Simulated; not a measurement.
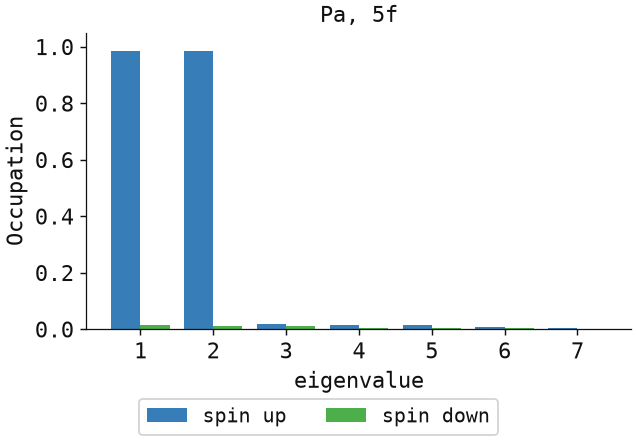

Eigenvalues of the local occupation matrix of the f shell (Löwdin-orthogonalised atomic projectors).

The material is PaI2, space group R-3m, 3 atoms in the cell, CdCl2 type; a = 8.02 Å, b = 8.02 Å, c = 8.02 Å, α = 36.00°, β = 36.00°, γ = 36.00°.

Computed with an electronic-structure code: DFT PBE+U, scalar-relativistic, plane waves, PAW, Ueff = 3 eV on Pa f, spin-polarised, 3×3×3 k mesh.

**What configuration do these occupations show?**

Counting eigenvalues over 0.6 as filled, Pa has 2 filled f states (f²), 2 up and 0 down; the eigenvalues sum to 2.1.

The structure was built from a prototype or by substitution, so it need not be a known phase. The atoms aren't at rest in this cell (largest force 0.4 eV/Å), so the relaxed material can differ. The k mesh is coarse for this system. Spin-orbit coupling is left out, which matters for Pa. Open shells can settle in several states, and this one need not be the lowest.

The PBE+U single point behind this (3 atoms in its input) took 6.4 min of wall time on 2 threads (processor not recorded). The program was a development build.
